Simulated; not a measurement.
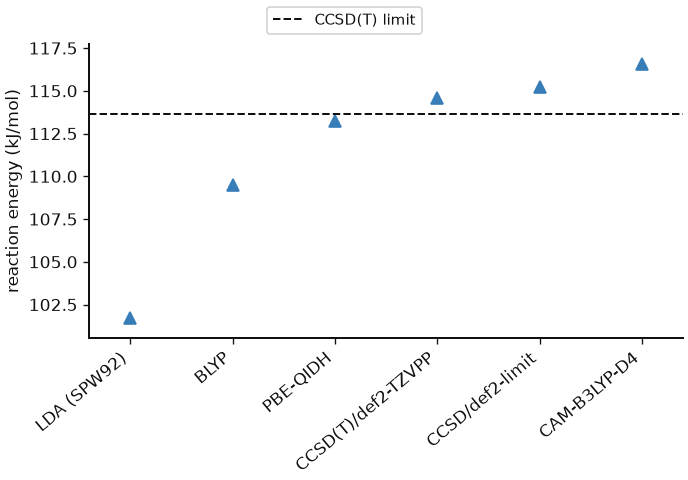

Electronic reaction energy of CH₆OSSi (CO[SiH2]S) + CH₃F (CF) → CH₅FSSi (FC[SiH2]S) + CH₄O (CO) (SMILES in brackets) at several levels (functionals in def2-TZVPP unless a basis is named), isolated molecules at PBE0-D4 triple-zeta geometries, minima by their frequencies, no zero-point or thermal terms. The line is frozen-core CCSD(T) at the basis limit (MP2 extrapolated from triple and quadruple zeta, plus CCSD(T) less MP2 in a smaller set). PBE-QIDH holds a correlation term that converges slowly with the basis, so part of the distance to the limit is basis error. No dispersion term is added to BLYP and PBE-QIDH. The distance of CCSD(T)/def2-TZVPP to the limit includes basis error.

What do zero-point energy and temperature add?

Zero-point change −1.5 kJ/mol; at 298.15 K and 1 bar the CCSD(T) limit plus thermal terms gives an enthalpy of reaction of 111.7 and a free energy of 111.0 kJ/mol (harmonic PBE0-D4 modes, ideal gas).

What range do the values span, the line included?

From 101.7 kJ/mol (LDA (SPW92)) to 116.6 kJ/mol (CAM-B3LYP-D4).

Caveats: one conformer of each flexible molecule.
